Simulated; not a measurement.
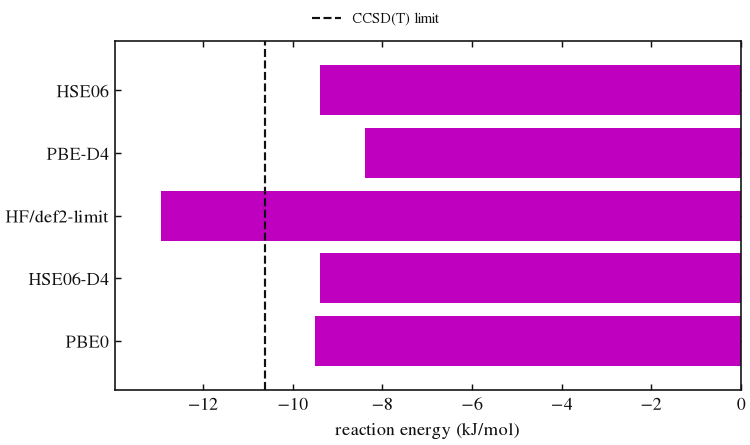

Electronic reaction energy of CH₇InN₂O (C[O][In]([NH2])[NH2]) + Si₂H₆O (O[SiH2][SiH3]) → CH₈OSi₂ (CO[SiH2][SiH3]) + InN₂H₅O ([NH2][In]([NH2])[OH]) (SMILES in brackets) at several levels (functionals in def2-TZVPP unless a basis is named), isolated molecules at PBE0-D4 triple-zeta geometries, minima by their frequencies, no zero-point or thermal terms. The line is frozen-core CCSD(T) at the basis limit (MP2 extrapolated from triple and quadruple zeta, plus CCSD(T) less MP2 in a smaller set). No dispersion term is added to HSE06 and PBE0. Core potentials past Kr.

What do zero-point energy and temperature add?

Answer. Zero-point change 1.1 kJ/mol; at 298.15 K and 1 bar the CCSD(T) limit plus thermal terms gives an enthalpy of reaction of −10.0 and a free energy of −7.9 kJ/mol (harmonic PBE0-D4 modes, ideal gas).

Which level comes closest to the line (CCSD(T) limit), and which misses most?

Answer. Closest PBE0 (−9.5 kJ/mol), against −10.6 kJ/mol; farthest HF/def2-limit (−12.9 kJ/mol).

Known limits of this run: outer-core shells are correlated without core-valence functions, which makes the correlated values less sure; spin-orbit coupling is left out, and with In it can shift these values; one conformer of each flexible molecule.
